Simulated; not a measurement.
# Calculations on Si2NH6

Part 1: Relaxation

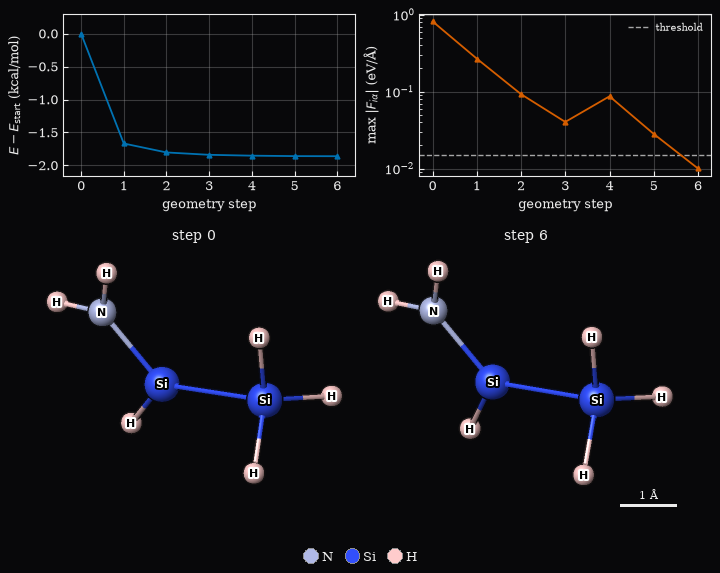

First and last geometry of a relaxation of Si₂NH₆ (charge +1), with the history of the run. The picture is a ball-and-stick view, seen from a free direction.

The run was meant to prepare an end point of a later path (torsion) calculation, from a guessed geometry; whether the relaxed structure still is that end point isn't judged here.

All numbers below come from an electronic-structure code, RKS B3LYP/def2-SVP. Set-up: no spin polarisation; force threshold 0.015 eV/Å; at most 40 steps.

### Did the run converge, and what did it change?

It converged. An H atom moves most after the best rigid fit: 0.16 Å. Largest moves by element: H 0.16 Å, Si 0.05 Å, N 0.04 Å. Among the contacts that change: H–Si 1.460 → 1.482 Å, Si–Si 2.362 → 2.379 Å, N–Si 1.683 → 1.668 Å, H–N 1.011 → 1.021 Å. Bond angles that change, for instance: Si–Si–H 136.7° → 127.8°, N–Si–H 102.7° → 110.6°. Over 6 geometry steps the energy falls by 1.86 kcal/mol. The largest force component goes from 0.82 to 0.01 eV/Å. The run took of the order of 17 core-seconds on a shared host.

Part 2: Relaxation

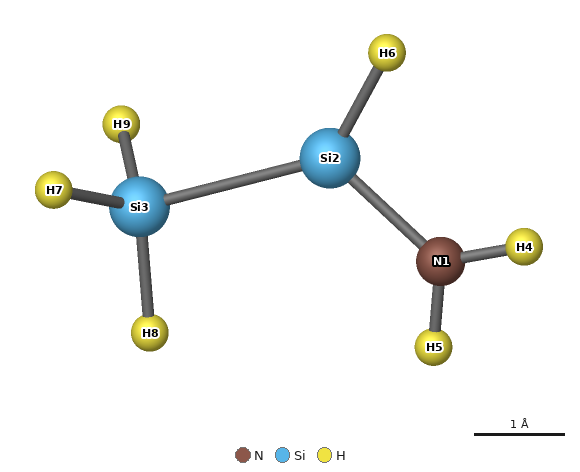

Si2NH6 (charge +1), before the relaxation. Style: ball-and-stick. Shown at a tilt.

The run was meant to prepare an end point of a later path (torsion) calculation, from a guessed geometry; whether the relaxed structure still is that end point isn't judged here.

All numbers below come from RKS B3LYP/def2-SVP.

Input
```yaml
crystal:
  periodic: [false, false, false]
  atoms:
    - { symbol: "N", position_ang: [-0.88117, 0.98334, -1.28046] }
    - { symbol: Si, position_ang: [0.23328, 0.82948, -0.02901] }
    - { symbol: Si, position_ang: [1.49046, 2.69414, 0.69481] }
    - { symbol: H, position_ang: [-1.45119, 0.22885, -1.63916] }
    - { symbol: H, position_ang: [-1.07823, 1.84173, -1.78308] }
    - { symbol: H, position_ang: [0.12332, -0.5816, 0.3276] }
    - { symbol: H, position_ang: [1.14198, 2.88585, 2.10294] }
    - { symbol: H, position_ang: [1.04724, 3.8027, -0.15764] }
    - { symbol: H, position_ang: [2.89262, 2.33612, 0.47753] }
total_charge: 1
basis:
  gaussian: { orbitals: def2-SVP }
hamiltonian:
  xc: b3lyp
relax:
  f_tol: 0.015
  max_steps: 40
output:
  orbitals: {}
```

Launched with:
```bash
dft run input.yaml --threads 1 --pin off --max-ram 2048MiB --backend cpu --events-out ev --progress --plain --runs-dir out
```

**Where does the relaxation end?**

After 7 geometry steps the energy has fallen by 1.84 kcal/mol. The largest force component goes from 0.8 to 0.0022 eV/Å. H6 moves most after the best rigid fit: 0.16 Å. By element the largest moves are H 0.16 Å, Si 0.05 Å, N 0.04 Å. Near-neighbour distances that change, for instance: Si2–H6 1.460 → 1.482 Å, Si2–Si3 2.362 → 2.378 Å, Si3–H8 1.467 → 1.483 Å, N1–Si2 1.683 → 1.668 Å. Among the angles between lasting bonds that change: Si3–Si2–H6 136.7° → 127.8°, N1–Si2–H6 102.7° → 110.6°. The run took of the order of 19 core-seconds on a shared host.

Final geometry:

```xyz
9

N    -0.9020    0.9960   -1.3076
Si    0.2032    0.8464   -0.0674
Si    1.4867    2.7007    0.6883
H    -1.4694    0.2208   -1.6565
H    -1.0929    1.8660   -1.8065
H     0.2355   -0.5462    0.4373
H     1.1163    2.8308    2.1191
H     1.0500    3.8321   -0.1644
H     2.8910    2.2739    0.4713
```

The end point in the same view:

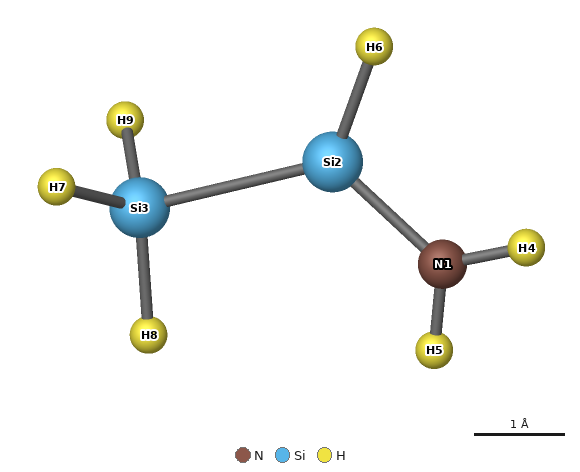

Part 3: Path

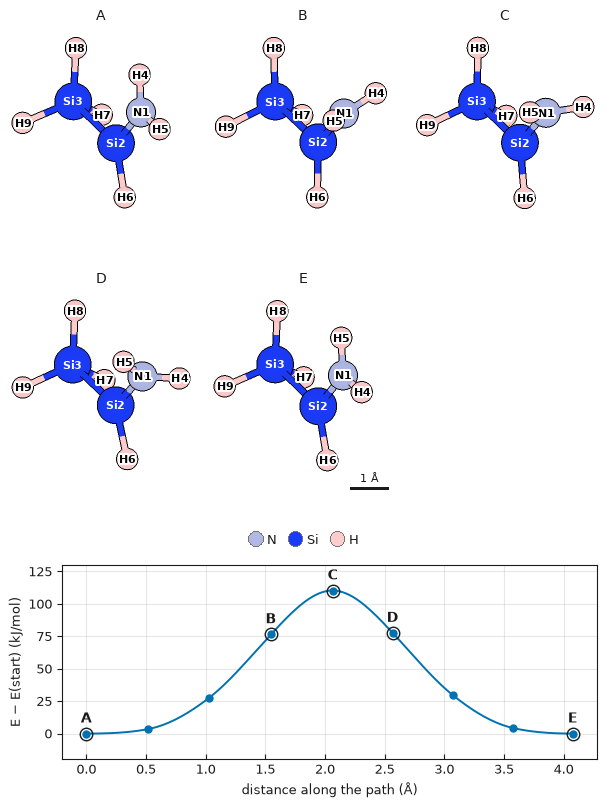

A nudged-elastic-band calculation for Si$_{2}$NH$_{6}$ (charge +1). Images are numbered from 0 (start) to 8 (end). Frames A to E are images 0, 3, 4, 5, 8. Style: ball-and-stick. Shown from a free direction.

Computed with RKS B3LYP/def2-SVP.

The input:
```yaml
crystal:
  periodic: [false, false, false]
  atoms:
    - { symbol: "N", position_ang: [-0.907375, 0.975715, -1.306111] }
    - { symbol: Si, position_ang: [0.196943, 0.82153, -0.065565] }
    - { symbol: Si, position_ang: [0.559886, -1.25949, 1.027792] }
    - { symbol: H, position_ang: [-1.480088, 0.210479, -1.664305] }
    - { symbol: H, position_ang: [-1.088203, 1.853586, -1.796897] }
    - { symbol: H, position_ang: [0.858141, 2.118729, 0.208779] }
    - { symbol: H, position_ang: [1.998972, -1.537, 0.797006] }
    - { symbol: H, position_ang: [-0.363287, -2.203439, 0.353378] }
    - { symbol: H, position_ang: [0.225001, -0.980099, 2.445902] }
total_charge: 1
basis:
  gaussian: { orbitals: def2-SVP }
hamiltonian:
  xc: b3lyp
neb:
  order_check: false
  images: 7
  f_tol: 0.05
  max_iterations: 57
  initial_path: idpp
  final_atoms:
    - { symbol: "N", position_ang: [-0.90731309, 0.97577108, -1.30599848] }
    - { symbol: Si, position_ang: [0.19672301, 0.82130615, -0.06536085] }
    - { symbol: Si, position_ang: [0.55979079, -1.25959608, 1.0277559] }
    - { symbol: H, position_ang: [-1.08782992, 1.85390566, -1.79686041] }
    - { symbol: H, position_ang: [-1.48040188, 0.21095582, -1.66492637] }
    - { symbol: H, position_ang: [0.85807995, 2.11840431, 0.20877884] }
    - { symbol: H, position_ang: [1.99892823, -1.53682607, 0.79698166] }
    - { symbol: H, position_ang: [-0.36324527, -2.20386602, 0.35370117] }
    - { symbol: H, position_ang: [0.22525818, -0.98004384, 2.44590755] }
```

Launched with:
```bash
dft run input.yaml --threads 1 --pin off --max-ram 2048MiB --backend cpu --events-out ev --progress --plain --runs-dir out
```

> Read off the barrier and say what moves.

The motion is a rotation about the N1–Si2 bond by about 180°. No bond forms or breaks between the ends. Among the angles between lasting bonds that change up to the highest image: Si3–Si2–H6 127.8° → 118.7°, N1–Si2–H6 110.6° → 117.9°. The two ends have the same energy, and the highest point, image 4, lies 110.3 kJ/mol above the start. The band converged in 8 iterations. The largest component of the band force went from 0.61 to 0.036 eV/Å. The climbing image converged on the top of the path. Its vibrational analysis gives 2 imaginary modes over 30i cm⁻¹, so it isn't confirmed as a transition state.

The run took of the order of 2.3 core-minutes on a shared host.
